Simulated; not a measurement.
Geometry relaxation of BH₂F (charge +1)

The run: geometry relaxation of BH₂F, charge +1, multiplicity 2. Method and program: CCSD/cc-pVDZ, UHF.

The geometry was optimised with CCSD/cc-pVDZ.

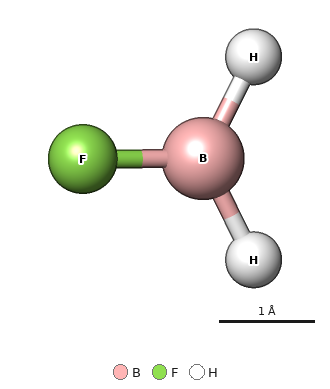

*The input geometry (ball-and-stick view, seen at a tilt).*

**Input file**
```yaml
crystal:
  periodic: [false, false, false]
  atoms:
    - {symbol: B, position_ang: [-0.030104, -0.003213, -0.032593]}
    - {symbol: F, position_ang: [1.075877, -0.300689, 0.659093]}
    - {symbol: H, position_ang: [-1.022969, -0.654192, 0.186909]}
    - {symbol: H, position_ang: [0.032796, 0.897893, -0.833709]}
basis:
  gaussian:
    orbitals: cc-pVDZ
scf:
  omitted_lower_state_checks: [cluster_reference]
correlation:
  method: ccsd
total_charge: 1
relax: {}
accuracy: high
magnetization:
  spin_polarized: true
  initial_magnetization: 1
```

Run on 1 thread of Intel Xeon @ 2.50GHz (Skylake/Cascade Lake), 16 GiB of memory available, shared host.

Run as:
```bash
dft run input.yaml --threads 1 --pin off --max-ram 3480MiB --events-out events.jsonl --progress --plain --runs-dir runs
```

**The program's output**
```
The last accepted step is kept in runs//last_step.txt (removed where the run ends without a failure and the disk answers)
Functional definition: HF
  name "HF"
  exchange = exact_x
  correlation = 0
these checks for a lower state are left out or cut short: cluster_reference
819 factors; integrals over basis functions are off by at most 1.9e-9 eV
mean field evaluation 1: about -3391.2461 eV, gradient 4.2e1 eV
mean field evaluation 2: about -3391.2458 eV, gradient 4.2e1 eV
mean field evaluation 4: about -3397.8552 eV, gradient 2.6e0 eV
mean field evaluation 8: about -3397.9281 eV, gradient 9.5e-4 eV
mean field evaluation 16: about -3395.5881 eV, gradient 1.0e-1 eV
mean field evaluation 32: about -3395.5880 eV, gradient 9.6e-3 eV
mean field -3397.92740104 eV, -124.8715287902 hartree, gradient 4.3e-8 eV, S^2 0.780876; 5 other end points of the search recorded, 0 dependent functions left out
2 core orbitals not correlated: weight in the atoms' cores, before any rotation towards them, 1.000 or more for the frozen orbitals, at most 0.000 for the correlated occupied ones
reference -3397.92740104 eV, -124.8715287902 hartree; 6, 5 occupied and 30, 31 virtual orbitals, 819 factors
second order -7.34305932 eV of doubles, -0.00000000 eV of singles
cycle   1  -7.31765546 eV  change    2.5e-2 eV  update   1.1e-1
cycle   2  -7.61444767 eV  change   -3.0e-1 eV  update   3.8e-2
cycle   3  -7.74283484 eV  change   -1.3e-1 eV  update   2.9e-2
cycle   4  -7.73645549 eV  change    6.4e-3 eV  update   1.1e-2
cycle   5  -7.73706272 eV  change   -6.1e-4 eV  update   5.6e-3
cycle   6  -7.74101742 eV  change   -4.0e-3 eV  update   2.7e-3
cycle   7  -7.74016105 eV  change    8.6e-4 eV  update   9.1e-4
cycle   8  -7.74033557 eV  change   -1.7e-4 eV  update   3.2e-4
cycle   9  -7.74040148 eV  change   -6.6e-5 eV  update   7.7e-5
cycle  10  -7.74036205 eV  change    3.9e-5 eV  update   2.9e-5
cycle  11  -7.74038584 eV  change   -2.4e-5 eV  update   1.2e-5
cycle  12  -7.74039001 eV  change   -4.2e-6 eV  update   5.0e-6
cycle  13  -7.74038980 eV  change    2.2e-7 eV  update   2.1e-6
cycle  14  -7.74039042 eV  change   -6.3e-7 eV  update   6.1e-7
cycle  15  -7.74038993 eV  change    5.0e-7 eV  update   2.1e-7
cycle  16  -7.74038988 eV  change    4.7e-8 eV  update   8.0e-8
cycle  17  -7.74038988 eV  change    2.9e-9 eV  update   3.1e-8
cycle  18  -7.74038962 eV  change    2.6e-7 eV  update   7.9e-8
cycle  19  -7.74038967 eV  change   -4.6e-8 eV  update   3.4e-8
cycle  20  -7.74038965 eV  change    1.7e-8 eV  update   9.0e-9
cycle  21  -7.74038966 eV  change   -6.9e-9 eV  update   3.9e-9
cycle  22  -7.74038966 eV  change   -3.9e-9 eV  update   1.5e-9
cycle  23  -7.74038966 eV  change   9.8e-11 eV  update  5.3e-10
the calculation of the forces begins
relax step   1: F+E_penalty+E_count = -3405.66779070 eV  Δ(F+E_penalty+E_count) = +0.000e0 eV  max|allowed force component| = 5.061e0 eV/Å  Δτ_max = 0.0000 Å  (181 SCF iters, accepted)
these checks for a lower state are left out or cut short: starts, cluster_reference, orbital_swaps, neighbouring_geometries, increment
819 factors; integrals over basis functions are off by at most 2.2e-9 eV
mean field -3398.41500787 eV, -124.8894480109 hartree, gradient 2.6e-8 eV, S^2 0.781041; 0 other end points of the search recorded, 0 dependent functions left out
[... from here on the field's lines of each further geometry are left out, up to the last ...]
relax step   2: F+E_penalty+E_count = -3406.03431440 eV  Δ(F+E_penalty+E_count) = -3.665e-1 eV  max|allowed force component| = 2.830e0 eV/Å  Δτ_max = 0.0645 Å  (45 SCF iters, accepted)
relax step   3: F+E_penalty+E_count = -3406.12070393 eV  Δ(F+E_penalty+E_count) = -8.639e-2 eV  max|allowed force component| = 4.033e0 eV/Å  Δτ_max = 0.1876 Å  (40 SCF iters, accepted)
relax step   4: F+E_penalty+E_count = -3406.28782991 eV  Δ(F+E_penalty+E_count) = -1.671e-1 eV  max|allowed force component| = 1.768e-1 eV/Å  Δτ_max = 0.0728 Å  (42 SCF iters, accepted)
relax step   5: F+E_penalty+E_count = -3406.30248739 eV  Δ(F+E_penalty+E_count) = -1.466e-2 eV  max|allowed force component| = 1.187e-1 eV/Å  Δτ_max = 0.0414 Å  (35 SCF iters, accepted)
relax step   6: F+E_penalty+E_count = -3406.30481074 eV  Δ(F+E_penalty+E_count) = -2.323e-3 eV  max|allowed force component| = 1.019e-1 eV/Å  Δτ_max = 0.0381 Å  (35 SCF iters, accepted)
relax step   7: F+E_penalty+E_count = -3406.30642266 eV  Δ(F+E_penalty+E_count) = -1.612e-3 eV  max|allowed force component| = 2.544e-2 eV/Å  Δτ_max = 0.0144 Å  (34 SCF iters, accepted)
2 core orbitals not correlated: weight in the atoms' cores, before any rotation towards them, 1.000 or more for the frozen orbitals, at most 0.000 for the correlated occupied ones
reference -3398.82207587 eV, -124.9044074839 hartree; 6, 5 occupied and 30, 31 virtual orbitals, 823 factors
second order -7.09849815 eV of doubles, -0.00000000 eV of singles
cycle   1  -7.15449562 eV  change   -5.6e-2 eV  update   8.8e-2
cycle   2  -7.39504758 eV  change   -2.4e-1 eV  update   2.9e-2
cycle   3  -7.48808601 eV  change   -9.3e-2 eV  update   2.0e-2
cycle   4  -7.48398270 eV  change    4.1e-3 eV  update   5.7e-3
cycle   5  -7.48297554 eV  change    1.0e-3 eV  update   2.7e-3
cycle   6  -7.48442639 eV  change   -1.5e-3 eV  update   1.0e-3
cycle   7  -7.48441045 eV  change    1.6e-5 eV  update   4.6e-4
cycle   8  -7.48431935 eV  change    9.1e-5 eV  update   1.4e-4
cycle   9  -7.48436993 eV  change   -5.1e-5 eV  update   5.2e-5
cycle  10  -7.48435479 eV  change    1.5e-5 eV  update   1.3e-5
cycle  11  -7.48435997 eV  change   -5.2e-6 eV  update   4.5e-6
cycle  12  -7.48436067 eV  change   -7.0e-7 eV  update   1.4e-6
cycle  13  -7.48436025 eV  change    4.2e-7 eV  update   5.6e-7
cycle  14  -7.48436018 eV  change    7.0e-8 eV  update   2.1e-7
cycle  15  -7.48436021 eV  change   -2.9e-8 eV  update   7.7e-8
cycle  16  -7.48436021 eV  change   4.4e-10 eV  update   2.7e-8
cycle  17  -7.48435970 eV  change    5.1e-7 eV  update   7.0e-8
cycle  18  -7.48435973 eV  change   -2.9e-8 eV  update   2.5e-8
cycle  19  -7.48435970 eV  change    3.3e-8 eV  update   8.4e-9
cycle  20  -7.48435970 eV  change    2.6e-9 eV  update   3.6e-9
cycle  21  -7.48435970 eV  change   6.9e-10 eV  update   1.1e-9
the calculation of the forces begins
relax step   8: F+E_penalty+E_count = -3406.30643557 eV  Δ(F+E_penalty+E_count) = -1.291e-5 eV  max|allowed force component| = 3.728e-4 eV/Å  Δτ_max = 0.0006 Å  (29 SCF iters, accepted)
these checks for a lower state are left out or cut short: cluster_reference
823 factors; integrals over basis functions are off by at most 2.2e-9 eV
mean field evaluation 128: about -3398.8214 eV, gradient 2.6e-1 eV
mean field -3398.82207587 eV, -124.9044074839 hartree, gradient 1.5e-8 eV, S^2 0.768477; 3 other end points of the search recorded, 0 dependent functions left out
2 core orbitals not correlated: weight in the atoms' cores, before any rotation towards them, 1.000 or more for the frozen orbitals, at most 0.000 for the correlated occupied ones
reference -3398.82207587 eV, -124.9044074839 hartree; 6, 5 occupied and 30, 31 virtual orbitals, 823 factors
second order -7.09849815 eV of doubles, -0.00000000 eV of singles
cycle   1  -7.15449562 eV  change   -5.6e-2 eV  update   8.8e-2
cycle   2  -7.39504758 eV  change   -2.4e-1 eV  update   2.9e-2
cycle   3  -7.48808601 eV  change   -9.3e-2 eV  update   2.0e-2
cycle   4  -7.48398270 eV  change    4.1e-3 eV  update   5.7e-3
cycle   5  -7.48297554 eV  change    1.0e-3 eV  update   2.7e-3
cycle   6  -7.48442639 eV  change   -1.5e-3 eV  update   1.0e-3
cycle   7  -7.48441045 eV  change    1.6e-5 eV  update   4.6e-4
cycle   8  -7.48431935 eV  change    9.1e-5 eV  update   1.4e-4
cycle   9  -7.48436993 eV  change   -5.1e-5 eV  update   5.2e-5
cycle  10  -7.48435479 eV  change    1.5e-5 eV  update   1.3e-5
cycle  11  -7.48435997 eV  change   -5.2e-6 eV  update   4.5e-6
cycle  12  -7.48436067 eV  change   -7.0e-7 eV  update   1.4e-6
cycle  13  -7.48436025 eV  change    4.2e-7 eV  update   5.6e-7
cycle  14  -7.48436018 eV  change    7.0e-8 eV  update   2.1e-7
cycle  15  -7.48436021 eV  change   -2.9e-8 eV  update   7.7e-8
cycle  16  -7.48436021 eV  change   6.3e-10 eV  update   2.7e-8
cycle  17  -7.48435970 eV  change    5.1e-7 eV  update   7.0e-8
cycle  18  -7.48435973 eV  change   -2.9e-8 eV  update   2.5e-8
cycle  19  -7.48435970 eV  change    3.3e-8 eV  update   8.4e-9
cycle  20  -7.48435970 eV  change    2.6e-9 eV  update   3.6e-9
cycle  21  -7.48435970 eV  change   7.0e-10 eV  update   1.1e-9
```

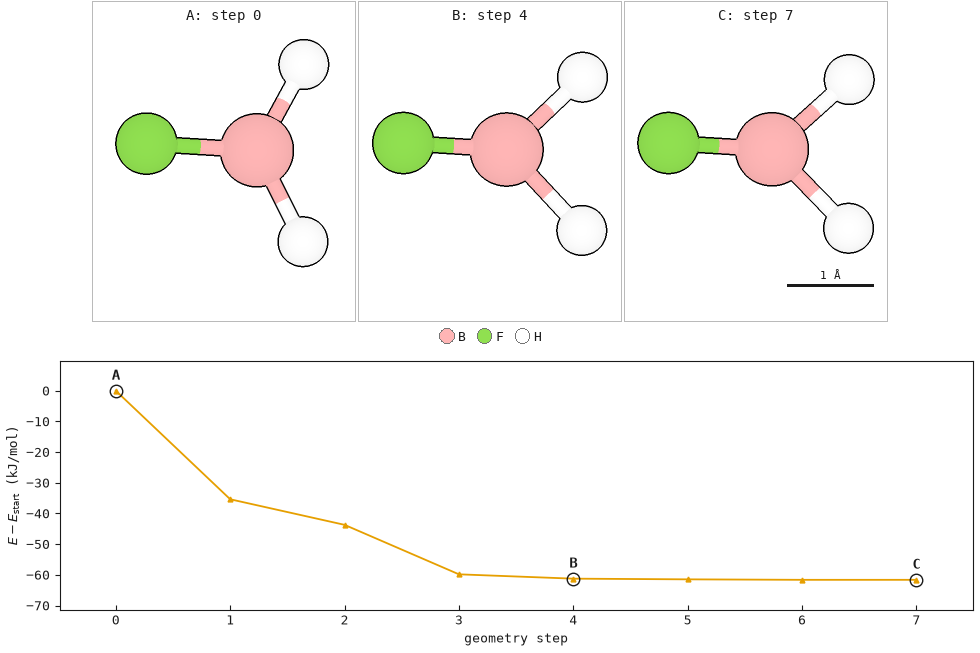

*Frames of the relaxation (ball-and-stick view, seen at a tilt) above the curves, on which the letters mark them (the first geometry is step 0 here and step 1 in the log).*

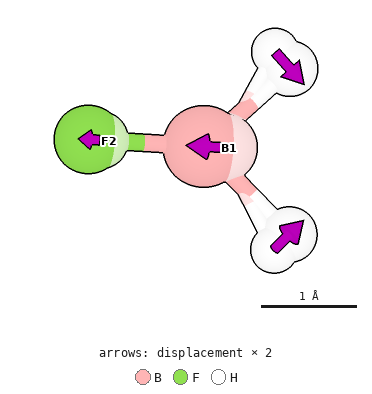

*Start (faint) and end (solid) with the displacements as pink arrows, magnified 2 times (ball-and-stick view, seen at a tilt). The two geometries are laid on each other by the best rigid fit.*

The largest moves after the best rigid fit, 0.24 Å, are those of H3 and H4. By element the largest moves are H 0.24 Å, B 0.21 Å, F 0.12 Å. Among the contacts that change: B1–H3 1.207 → 1.293 Å, B1–F2 1.338 → 1.252 Å. Among the angles that change: H3–B1–H4 124.5° → 87.7°, F2–B1–H3 117.8° → 136.1°. After 7 geometry steps the energy has fallen by 61.6 kJ/mol. Largest force component: 5.1 eV/Å at the start, 0.00037 eV/Å at the end. (Atoms are counted from 1 in the order of the input.)

```
the calculation of the forces begins
Total energy: -3406.30643557 eV, -125.1794526296 hartree
Atom 0 at     0.140417    -0.049106     0.074010 Å, force     0.000056    -0.000033     0.000008 eV/Å
Atom 1 at     1.175855    -0.327840     0.721224 Å, force     0.000373    -0.000093     0.000245 eV/Å
Atom 2 at    -1.073132    -0.492583     0.020288 Å, force    -0.000316    -0.000086    -0.000028 eV/Å
Atom 3 at    -0.187541     0.809328    -0.835822 Å, force    -0.000113     0.000212    -0.000224 eV/Å
Dipole moment:    -0.773089     0.208111    -0.483231 e Å
Checks for a lower state left out: cluster_reference
```

**Trajectory as extended XYZ (Å, eV, eV/Å), 8 frames, from step=1 to step=8**
```
4
Properties=species:S:1:pos:R:3:forces:R:3 step=1 energy=-3405.66779
B    -0.0301   -0.0032   -0.0326    5.0610  -1.3613   3.1652
F     1.0759   -0.3007    0.6591   -2.7272   0.7335  -1.7056
H    -1.0230   -0.6542    0.1869   -1.7705  -0.5735  -0.1463
H     0.0328    0.8979   -0.8337   -0.5634   1.2012  -1.3133
4
Properties=species:S:1:pos:R:3:forces:R:3 step=2 energy=-3406.03431
B     0.0232   -0.0175    0.0007    2.8303  -0.7613   1.7700
F     1.0916   -0.3049    0.6689   -1.4650   0.3941  -0.9162
H    -1.0600   -0.6486    0.1677   -0.7677   0.0585  -0.3446
H     0.0008    0.9108   -0.8577   -0.5975   0.3087  -0.5092
4
Properties=species:S:1:pos:R:3:forces:R:3 step=3 energy=-3406.12070
B     0.1783   -0.0593    0.0977   -4.0334   1.0850  -2.5222
F     1.1774   -0.3280    0.7226    2.5513  -0.6862   1.5956
H    -1.1231   -0.5319    0.0370    1.1406   0.3880   0.0771
H    -0.1770    0.8590   -0.8776    0.3415  -0.7868   0.8496
4
Properties=species:S:1:pos:R:3:forces:R:3 step=4 energy=-3406.28783
B     0.1179   -0.0427    0.0605    0.1194  -0.0351   0.0702
F     1.1543   -0.3219    0.7079   -0.0010   0.0015   0.0012
H    -1.0833   -0.5460    0.0648    0.0497   0.1768  -0.1409
H    -0.1334    0.8505   -0.8535   -0.1680  -0.1432   0.0695
4
Properties=species:S:1:pos:R:3:forces:R:3 step=5 energy=-3406.30249
B     0.1345   -0.0532    0.0616    0.0573   0.0391   0.1187
F     1.1672   -0.3229    0.7198   -0.0479  -0.0104  -0.0654
H    -1.0794   -0.5129    0.0403    0.0484   0.0637  -0.0779
H    -0.1667    0.8288   -0.8420   -0.0577  -0.0923   0.0247
4
Properties=species:S:1:pos:R:3:forces:R:3 step=6 energy=-3406.30481
B     0.1398   -0.0408    0.0859    0.0256  -0.0844  -0.1019
F     1.1812   -0.3330    0.7189   -0.0590   0.0491   0.0137
H    -1.0718   -0.4887    0.0119    0.0107   0.0089   0.0499
H    -0.1936    0.8024   -0.8370    0.0227   0.0265   0.0384
4
Properties=species:S:1:pos:R:3:forces:R:3 step=7 energy=-3406.30642
B     0.1403   -0.0490    0.0741   -0.0133   0.0027  -0.0096
F     1.1754   -0.3278    0.7209    0.0254  -0.0065   0.0165
H    -1.0727   -0.4924    0.0203   -0.0091  -0.0025  -0.0005
H    -0.1874    0.8090   -0.8355   -0.0031   0.0063  -0.0063
4
Properties=species:S:1:pos:R:3:forces:R:3 step=8 energy=-3406.30644
B     0.1404   -0.0491    0.0740    0.0001   0.0000   0.0000
F     1.1759   -0.3278    0.7212    0.0004  -0.0001   0.0002
H    -1.0731   -0.4926    0.0203   -0.0003  -0.0001   0.0000
H    -0.1875    0.8093   -0.8358   -0.0001   0.0002  -0.0002
```

**Summary**

```tsv
quantity	value
outcome	converged
total energy	−125.179453 hartree
SCF energy	−124.904407 hartree
MP2 energy	−125.165272 hartree
CCSD energy	−125.179453 hartree
correlation energy	−0.275045 hartree
basis functions	38
largest force	0.000 eV/Å
T1 diagnostic	0.023
⟨S²⟩	0.768
SCF solution under orbital rotations	stable
wall time	43 s
peak memory	0.2 GiB
```
